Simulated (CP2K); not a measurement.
## Near-edge X-ray absorption of imidazole by TDDFT

Aim: the absorption lines of gas-phase imidazole (C K edge), atom by atom, and how they depend on functional, basis and the core-level correction.

Main program and level: CP2K 2026.2; linear-response TDDFT with core-valence separation, all-electron GAPW.

### Step 1. The starting structure

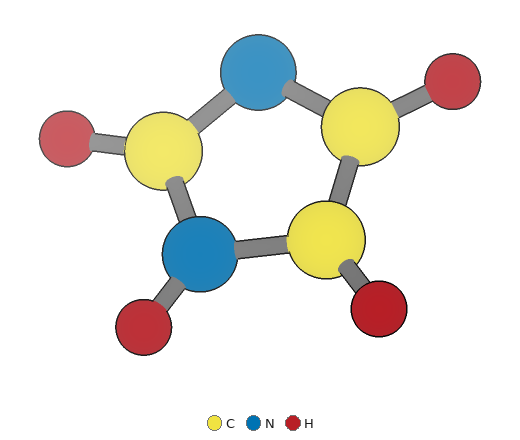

The cell as given, tilted (carbon yellow, nitrogen blue, hydrogen red).

Bond lengths: C1–C2 1.375 Å, C2–N3 1.367 Å, N3–C4 1.366 Å, C1–N5 1.371 Å, C4–N5 1.313 Å, C1–H6 1.082 Å, C2–H7 1.080 Å, N3–H8 1.011 Å, C4–H9 1.082 Å. Angles: C1–C2–N3 105.0°, C1–C2–H7 132.5°, N3–C2–H7 122.5°, C2–C1–N5 110.7°, C2–C1–H6 128.0°, N5–C1–H6 121.3°, C2–N3–C4 107.5°, C2–N3–H8 126.6°, C4–N3–H8 125.9°, N3–C4–N5 111.5°, N3–C4–H9 122.6°, N5–C4–H9 125.9°, C1–N5–C4 105.3°.

### Step 2. Geometry

The start structure is a rough guess, built from the bonding pattern.

File run.inp:

```
&GLOBAL
  PROJECT mol
  RUN_TYPE GEO_OPT
  PRINT_LEVEL LOW
&END GLOBAL
&MOTION
  &GEO_OPT
    OPTIMIZER BFGS
    MAX_ITER 60
    MAX_FORCE 6.0E-4
    MAX_DR 6.0E-3
    RMS_DR 3.0E-3
  &END GEO_OPT
&END MOTION
&FORCE_EVAL
  &DFT
    BASIS_SET_FILE_NAME BASIS_MOLOPT_UZH
    POTENTIAL_FILE_NAME POTENTIAL_UZH
    CHARGE 0
    &MGRID
      CUTOFF 320
      REL_CUTOFF 40
    &END MGRID
    &SCF
      EPS_SCF 1.0E-6
      MAX_SCF 60
    &END SCF
    &XC
      &XC_FUNCTIONAL PBE
      &END XC_FUNCTIONAL
    &END XC
  &END DFT
  &SUBSYS
    &CELL
      ABC 11 11 11
      PERIODIC XYZ
    &END CELL
    &TOPOLOGY
      &CENTER_COORDINATES
      &END CENTER_COORDINATES
    &END TOPOLOGY
    &COORD
      C    -0.804800   -0.933100    0.078000
      C    -0.894600    0.410900   -0.197000
      N     0.389600    0.874600   -0.120700
      C     1.191100   -0.186400    0.191700
      N     0.496000   -1.293200    0.318100
      H    -1.605700   -1.660200    0.116300
      H    -1.730500    1.053600   -0.431900
      H     0.697000    1.826100   -0.267100
      H     2.262000   -0.092300    0.312700
    &END COORD
    &KIND C
      BASIS_SET TZV2P-MOLOPT-PBE-GTH-q4
      POTENTIAL GTH-PBE-q4
    &END KIND
    &KIND N
      BASIS_SET TZV2P-MOLOPT-PBE-GTH-q5
      POTENTIAL GTH-PBE-q5
    &END KIND
    &KIND H
      BASIS_SET TZV2P-MOLOPT-PBE-GTH-q1
      POTENTIAL GTH-PBE-q1
    &END KIND
  &END SUBSYS
&END FORCE_EVAL
```

On the command line:

```sh
> OMP_NUM_THREADS=2 cp2k.psmp -i run.inp -o run.out
```

Numbers of over 12 decimals in the logs are rounded to 6 here.

The program printed:

```text
 [... set-up and first SCF ...]
    17 DIIS/Diag.  0.72E-06    0.8     0.00000074       -39.3203707898 -5.04E-13
  *** SCF run converged in    17 steps ***
  Electronic density on regular grids:        -26.0000000003       -0.0000000003
  Core density on regular grids:               25.9999999984       -0.0000000016
  Total charge density on r-space grids:       -0.0000000019
  Total charge density g-space grids:          -0.0000000019
  Overlap energy of the core charge distribution:               1.93942e-06
[...]
Total charge density on r-space grids:       -0.0000000009
  Total charge density g-space grids:          -0.0000000009
  Overlap energy of the core charge distribution:               1.74306e-06
  Self energy of the core charge distribution:                -95.315386
  Core Hamiltonian energy:                                     29.129490
  Hartree energy:                                              38.564939
  Exchange-correlation energy:                                -11.700184
  Total energy:                                               -39.321139
 ENERGY| Total FORCE_EVAL ( QS ) energy [hartree]            -39.321139
```

The job ended after 2.5 min (2 threads of Arm Neoverse V1, shared host; peak memory 0.75 GiB).

The optimisation converged. Bond lengths (Å): C1–C2 1.378, C1–N5 1.382, C2–N3 1.383, N3–C4 1.373, C4–N5 1.324, C–H 1.083 to 1.085, N–H 1.014.

### Step 3. C K edge, PBEh(45%), aug-cc-pVDZ

One atom of each bonding pattern is excited: C1 (bonded to C, N and H), C2 (bonded to C, N and H) and C4 (bonded to 2 N and H).

File run.inp:

```
&GLOBAL
  PROJECT mol
  RUN_TYPE ENERGY
  PRINT_LEVEL LOW
&END GLOBAL
&FORCE_EVAL
  &DFT
    BASIS_SET_FILE_NAME EMSL_BASIS_SETS
    POTENTIAL_FILE_NAME POTENTIAL
    AUTO_BASIS RI_XAS MEDIUM
    CHARGE 0
    &MGRID
      CUTOFF 300
      REL_CUTOFF 50
      NGRIDS 5
    &END MGRID
    &QS
      METHOD GAPW
    &END QS
    &POISSON
      PERIODIC NONE
      PSOLVER WAVELET
    &END POISSON
    &SCF
      SCF_GUESS ATOMIC
      EPS_SCF 1.0E-07
      MAX_SCF 60
    &END SCF
    &XC
      &XC_FUNCTIONAL
        &HYB_GGA_XC_PBEH
          _BETA 0.45
        &END HYB_GGA_XC_PBEH
      &END XC_FUNCTIONAL
      &HF
        FRACTION 0.45
        &MEMORY
          MAX_MEMORY 3600
        &END MEMORY
      &END HF
    &END XC
    &XAS_TDP
      &DONOR_STATES
        DEFINE_EXCITED BY_INDEX
        ATOM_LIST 1 2 4
        STATE_TYPES 1s 1s 1s
        N_SEARCH 5
        LOCALIZE
      &END DONOR_STATES
      TAMM_DANCOFF T
      N_EXCITED 30
      GRID C 150 200
      &KERNEL
        RI_REGION 3
        &XC_FUNCTIONAL
          &HYB_GGA_XC_PBEH
            _BETA 0.45
          &END HYB_GGA_XC_PBEH
        &END XC_FUNCTIONAL
        &EXACT_EXCHANGE
          FRACTION 0.45
        &END EXACT_EXCHANGE
      &END KERNEL
    &END XAS_TDP
    &LOCALIZE
    &END LOCALIZE
  &END DFT
  &SUBSYS
    &CELL
      ABC 13 13 13
      PERIODIC NONE
    &END CELL
    &TOPOLOGY
      &CENTER_COORDINATES
      &END CENTER_COORDINATES
    &END TOPOLOGY
    &COORD
      C    -0.813101   -0.936268    0.078256
      C    -0.899683    0.409895   -0.203552
      N     0.398629    0.878971   -0.123239
      C     1.199601   -0.188869    0.197837
      N     0.496066   -1.302797    0.329066
      H    -1.618321   -1.662454    0.118202
      H    -1.733653    1.058655   -0.441641
      H     0.696930    1.836003   -0.276532
      H     2.273532   -0.093137    0.321603
    &END COORD
    &KIND C
      BASIS_SET aug-cc-pVDZ
      POTENTIAL ALL
    &END KIND
    &KIND N
      BASIS_SET aug-cc-pVDZ
      POTENTIAL ALL
    &END KIND
    &KIND H
      BASIS_SET aug-cc-pVDZ
      POTENTIAL ALL
    &END KIND
  &END SUBSYS
&END FORCE_EVAL
```

The program printed:

```text
[banner, memory and clock lines left out]
 [... set-up lines ...]
 [... banner ...]
 TOTAL NUMBERS AND MAXIMUM NUMBERS
  Total number of            - Atomic kinds:                                   3
                             - Atoms:                                          9
                             - Shell sets:                                    60
                             - Shells:                                        65
                             - Primitive Cartesian functions:                113
                             - Cartesian basis functions:                    161
                             - Spherical basis functions:                    151
  Maximum angular momentum of the orbital basis functions:                     2
 SCF PARAMETERS         Density guess:                                    ATOMIC
                        max_scf:                                              60
                        max_scf_history:                                       0
                        max_diis:                                              4
                        eps_scf:                                        1.00E-07
                        eps_scf_history:                                0.00E+00
                        eps_diis:                                       1.00E-01
                        eps_eigval:                                     1.00E-05
                        level_shift [a.u.]:                             0.000000
                        Mixing method:                           DIRECT_P_MIXING
                        No outer SCF
 Extrapolation method: initial_guess
 Number of electrons:                                                         36
 Number of occupied orbitals:                                                 18
 Number of molecular orbitals:                                                18
 Number of orbital functions:                                                151
 Number of independent orbital functions:                                    151
 SCF WAVEFUNCTION OPTIMIZATION
  Step     Update method      Time    Convergence         Total energy    Change
     1 P_Mix/Diag. 0.40E+00    9.4     0.36491283      -227.6252569578 -2.28E+02
     2 P_Mix/Diag. 0.40E+00    2.7     0.22549345      -226.7878871154  8.37E-01
     3 P_Mix/Diag. 0.40E+00    2.7     0.14278281      -226.4029596021  3.85E-01
     4 P_Mix/Diag. 0.40E+00    2.7     0.09206936      -226.2167158051  1.86E-01
     5 DIIS/Diag.  0.78E-02    2.7     0.08045343      -226.1215821646  9.51E-02
     6 DIIS/Diag.  0.59E-02    2.7     0.00315673      -226.0033654865  1.18E-01
     7 DIIS/Diag.  0.37E-02    2.7     0.00197572      -226.0034062487 -4.08E-05
     8 DIIS/Diag.  0.43E-02    2.7     0.00649036      -226.0034200736 -1.38E-05
     9 DIIS/Diag.  0.10E-02    2.7     0.00093968      -226.0034514591 -3.14E-05
    10 DIIS/Diag.  0.21E-03    2.6     0.00014800      -226.0034530322 -1.57E-06
    11 DIIS/Diag.  0.11E-03    2.6     0.00004206      -226.0034530585 -2.63E-08
    12 DIIS/Diag.  0.38E-04    2.7     0.00002341      -226.0034530678 -9.36E-09
    13 DIIS/Diag.  0.68E-05    2.7     0.00000597      -226.0034530690 -1.15E-09
    14 DIIS/Diag.  0.56E-05    2.7     0.00000309      -226.0034530690 -3.88E-11
    15 DIIS/Diag.  0.25E-05    2.6     0.00000095      -226.0034530691 -2.81E-11
    16 DIIS/Diag.  0.79E-06    2.6     0.00000062      -226.0034530691 -5.49E-12
    17 DIIS/Diag.  0.38E-06    2.6     0.00000017      -226.0034530691 -1.14E-13
    18 DIIS/Diag.  0.21E-06    2.6     0.00000012      -226.0034530691 -1.42E-13
    19 DIIS/Diag.  0.62E-07    2.6     0.00000003      -226.0034530691 -1.42E-13
  *** SCF run converged in    19 steps ***
  Electronic density on regular grids:        -26.6568959179        9.3431040821
  Core density on regular grids:               36.0000000000       -0.0000000000
  Hard and soft densities (Lebedev):         -180.1724282571     -170.8293239193
  Total Rho_soft + Rho1_hard - Rho1_soft      -36.0000002557
  Total charge density (r-space):              -0.0000002557
  Total Rho_soft + Rho0_soft (g-space):        -0.0000003042
  Overlap energy of the core charge distribution:               6.00824e-06
  Self energy of the core charge distribution:               -188.579289
  Core Hamiltonian energy:                                    -34.888713
  Hartree energy:                                              70.892307
  Exchange-correlation energy:                                 -7.160148
  Hartree-Fock Exchange energy:                               -13.565470
  GAPW| Exc from hard and soft atomic rho1:                   -10.588454
  GAPW| local Eh = 1 center integrals:                        -42.113693
  Total energy:                                              -226.003453
  !===========================================================================!
  !                              XAS TDP                                      !
  !    Starting TDDFPT driven X-rays absorption spectroscopy calculations     !
  !===========================================================================!
  # Create and initialize the XAS_TDP environment
 LOCALIZE| The spread relative to a set of orbitals is computed
 LOCALIZE| Orbitals to be localized: Those with index between          1 and        5
 LOCALIZE| Spread defined by the Berry phase operator
 LOCALIZE| Optimal unitary transformation generated by Jacobi algorithm
  XAS_TDP| Reference calculation: Restricted Closed-Shell Kohn-Sham
  XAS_TDP| Tamm-Dancoff Approximation (TDA): On
  XAS_TDP| Transition Dipole Representation: VELOCITY
  XAS_TDP| EPS_PGF_XAS: 1.0E-05 (= EPS_PGF_ORB)
  XAS_TDP| EPS_FILTER: 1.0E-10
  XAS_TDP| Radial Grid(s) Info: Kind,  na,  nr
                                   C, 150, 200
  XAS_TDP| RI Region's Radius:  3.00 Ang
  XAS_TDP| XC Kernel Functional(s) used for the kernel:
 [... set-up lines ...]
  XAS_TDP| Exact Exchange Kernel: Yes
  EXACT_EXCHANGE| Scale: 0.450
  EXACT_EXCHANGE| Potential : Coulomb
  EXACT_EXCHANGE| EPS_SCREENING: 1.0E-08
  XAS_TDP| Overlap matrix occupation:  1.00
  # Localizing core orbitals for better identification
    Spread Functional     sum_in -w_i ln(|z_in|^2)    sum_in w_i(1-|z_in|^2)
                          sum_in w_i(1-|z_in|^2)/n
    Initial Spread (Berry) :                 0.4441132724        0.4436712495
                                             0.0887342499
    Localization by iterative Jacobi rotation
    Localization  for spin   1 converged in      2 iterations
    Spread Functional     sum_in -w_i ln(|z_in|^2)    sum_in w_i(1-|z_in|^2)
                          sum_in w_i(1-|z_in|^2)/n
    Total Spread (Berry) :                   0.4370954582        0.4366692133
                                             0.0873338427
  # Diagonalize localized MOs wrt the KS matrix in the subspace of each excited
    atom for better donor state identification.
  # Assign the relevant subset of the    5  lowest energy MOs to excited atoms
                    Associated    Associated        Distance to   MO spread (Ang^2)
  Spin  MO index    atom index     atom kind    MO center (Ang)   -w_i ln(|z_ij|^2)
     1         3             4             C          8.976E-05           2.757E-02
     1         4             2             C          1.033E-04           2.757E-02
     1         5             1             C          5.333E-05           2.757E-02
  # Integrating the xc kernel on the atomic grids ...
      Excited atom, natoms in RI_REGION:
                 1                    7
                 2                    8
                 4                    7
  # Computing the RI 3-center Coulomb integrals ...
  # Computing the RI 3-center Exchange integrals for batch    1(/   2) of 2 atoms of kind: C
  # Start of calculations for donor state of type 1s for atom   2 of kind C
    The following localized MO(s) have been associated with the donor state(s)
    based on the overlap with the components of a minimal STO basis:
                                             Spin   MO index     overlap(sum)
                                                1          4          0.99102
    The next best overlap for spin 1 is 0.00000 for MO with index    1
    Mulliken population analysis retricted to the associated MO(s) yields:
                                                  Spin  MO index     charge
                                                     1         4      0.991
    Calculations done:
    First singlet XAS excitation energy (eV):                282.713659
  # Start of calculations for donor state of type 1s for atom   4 of kind C
    The following localized MO(s) have been associated with the donor state(s)
    based on the overlap with the components of a minimal STO basis:
                                             Spin   MO index     overlap(sum)
                                                1          3          0.99949
    The next best overlap for spin 1 is 0.00000 for MO with index    1
    Mulliken population analysis retricted to the associated MO(s) yields:
                                                  Spin  MO index     charge
                                                     1         3      1.000
    Calculations done:
    First singlet XAS excitation energy (eV):                282.857197
  # Computing the RI 3-center Exchange integrals for batch    2(/   2) of 1 atoms of kind: C
  # Start of calculations for donor state of type 1s for atom   1 of kind C
    The following localized MO(s) have been associated with the donor state(s)
    based on the overlap with the components of a minimal STO basis:
                                             Spin   MO index     overlap(sum)
                                                1          5          0.99017
    The next best overlap for spin 1 is 0.00000 for MO with index    1
    Mulliken population analysis retricted to the associated MO(s) yields:
                                                  Spin  MO index     charge
                                                     1         5      0.990
    Calculations done:
    First singlet XAS excitation energy (eV):                282.582676
  !===========================================================================!
  !     End of TDDFPT driven X-rays absorption spectroscopy calculations      !
  !===========================================================================!
 ENERGY| Total FORCE_EVAL ( QS ) energy [hartree]           -226.003453
```

It took 72 s on 2 threads; peak memory 1.6 GiB.

151 basis functions. The leading line of an atom is its first one with 35 % of the strongest within 2.5 eV of its lowest line over the strength cut. The first lines with a strength over 0.0015, states within 0.01 eV together:

```csv
atom,energy (eV),states,"strength, one atom"
"C1 (bonded to C, N and H)",282.58,1,0.0537
,284.56,1,0.0018
,284.61,1,0.0051
,285.09,1,0.0049
,286.00,1,0.0021
,286.10,1,0.0020
,286.53,1,0.0029
"C2 (bonded to C, N and H)",282.71,1,0.0515
,284.56,1,0.0101
,285.45,1,0.0036
,285.71,1,0.0017
,286.40,1,0.0030
,286.47,1,0.0017
,286.64,1,0.0024
C4 (bonded to 2 N and H),282.86,1,0.0571
,285.34,1,0.0092
,286.24,1,0.0049
,287.08,1,0.0048
,288.28,1,0.0124
,288.66,1,0.0107
,288.93,1,0.0031
```

On this uncorrected scale the thresholds (GW2X ionisation energy less its shift, from the run below) lie at C1 286.3, C2 286.8 and C4 287.5 eV; lines above them are discretised continuum.

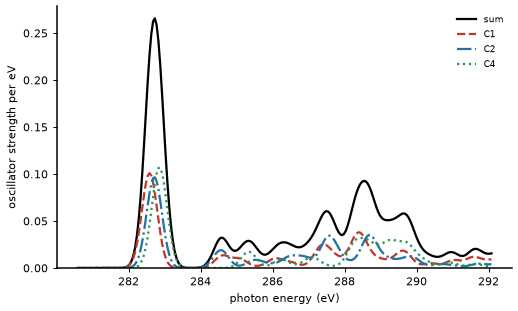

The C K spectrum of all atoms, Gaussian full width 0.5 eV.

[end of part 1 of 3]

[Banner, clock and machine lines of the logs are left out without a mark of their own.]

[Logs are printed without paths, hosts, clocks, repeated set-up lines and the standing remarks that a program may print on its own settings, such as how far it seeks lower states.]

[Hosts, paths, dates, database ids (printed as entryN), source tags and the programs' standing remarks are cut or masked in the printed files.]
